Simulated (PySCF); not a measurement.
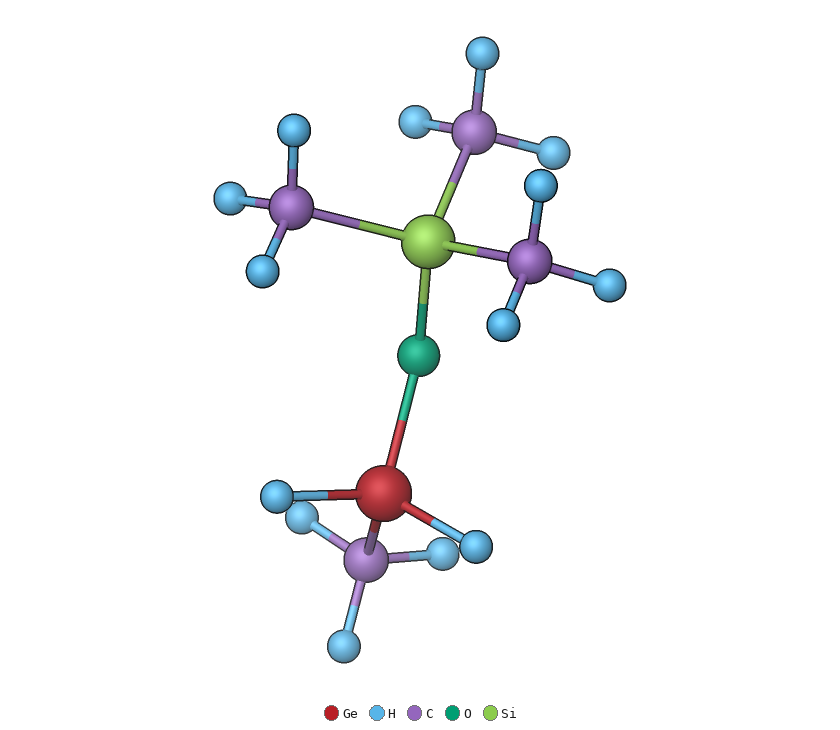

The geometry was computed by an optimisation with PBE0-D3(BJ)/def2-SVP. No frequency run is at hand to confirm it as a minimum. Method: B3LYP/def2-SVPD, gas phase (PySCF 2.14.0). Excitations: vertical, linear response.

Computed properties:

The species is C₄H₁₄GeOSi (`[CH3][GeH2][O][Si](C)(C)C`).
- dipole moment: 0.63 D
- HOMO energy (Kohn–Sham orbital): −7.55 eV
- LUMO energy (Kohn–Sham orbital): 0.14 eV
- HOMO–LUMO gap: 7.68 eV
- mean static polarisability: 109.2 bohr³
- lowest vertical singlet excitation: 6.75 eV
- its oscillator strength: 0.020
- brightest of the 15 lowest singlets: 8.12 eV
- its oscillator strength: 0.07

Cost: the TDDFT B3LYP/def2-SVPD run behind this (21 atoms in its input) took 63 s of wall time on 2 threads of Intel Xeon at 2.6 GHz, with a peak memory of 1.7 GiB. The host was shared, so the time is rough.
